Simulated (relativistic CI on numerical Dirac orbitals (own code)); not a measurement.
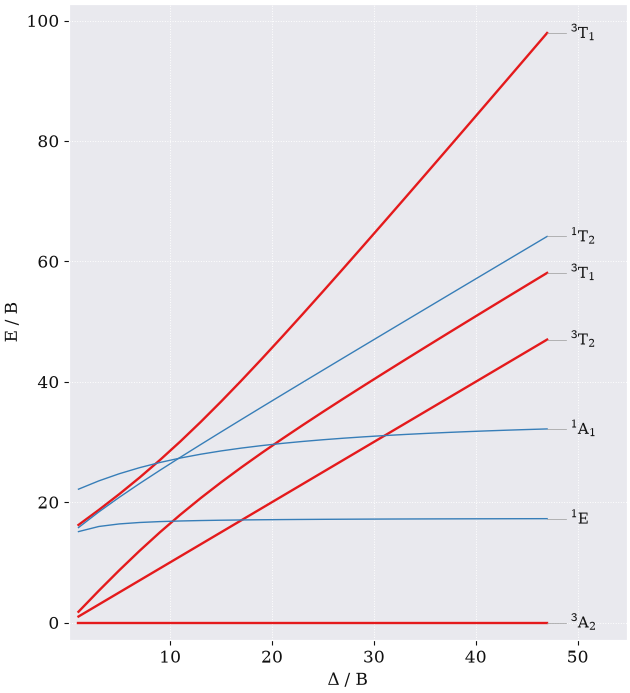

Energies of the terms of d⁸ in an octahedral field as Δ is swept, with B = 870 cm⁻¹, C = 4,080 cm⁻¹. Parametric ligand-field model of a d shell (Racah B and C, crystal field, no spin-orbit coupling), computed by exact diagonalisation. Parity subscripts are left off.

**Where does the ground state change, and which bands are spin-allowed?**

The ground term is ³A₂ over the whole range. At Δ/B = 35.0 the lowest spin-allowed transitions from ³A₂ go to ³T₂ at 30,500 cm⁻¹ (328 nm), ³T₁ at 39,700 cm⁻¹ (252 nm) and ³T₁ at 64,700 cm⁻¹ (155 nm).
